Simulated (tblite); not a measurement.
```xyz
23
charge 0, multiplicity 1
C     3.1189   -0.2473   -0.3951
O     1.8572   -0.8251   -0.1413
C     0.9928   -0.0073    0.5978
C    -0.2130   -0.8496    1.0248
C    -1.1039   -1.1640   -0.1754
C    -1.4402    0.1081   -0.9634
C    -2.3864    1.0313   -0.1996
F    -3.5802    0.3971    0.0523
C    -0.1353    0.8422   -1.2834
O     0.6058    1.1435   -0.1154
H     3.0224    0.6996   -0.9348
H     3.6575   -0.0671    0.5426
H     3.6665   -0.9653   -1.0019
H     1.5167    0.3933    1.4834
H    -0.7681   -0.2971    1.7828
H     0.1555   -1.7734    1.4690
H    -0.5708   -1.8503   -0.8353
H    -2.0232   -1.6471    0.1592
H    -1.9269   -0.1714   -1.9034
H    -1.9718    1.3290    0.7667
H    -2.6237    1.9229   -0.7897
H     0.4687    0.2183   -1.9548
H    -0.3234    1.8068   -1.7603
```

What structure does this define?

The molecule is C7H13FO2. Its SMILES string is `CO[C@@H]1CC[C@@H](CF)CO1`. Independent rings (smallest set): 1 of 6 members. Among its groups: ether, C–F bond. This geometry has C1 symmetry. Coordination: 7 C tetrahedral; 2 O bent.

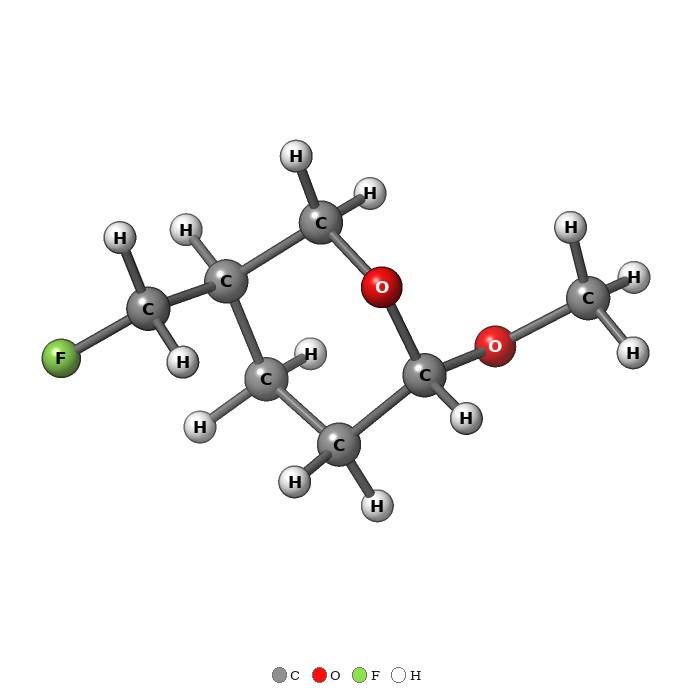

Source: calculation with tblite.

The GFN2-xTB harmonic vibrations run behind this (23 atoms in its input) took 1.7 s of wall time on one thread of Arm Neoverse N1, with a peak memory of 0.18 GiB. The host was shared with other jobs.
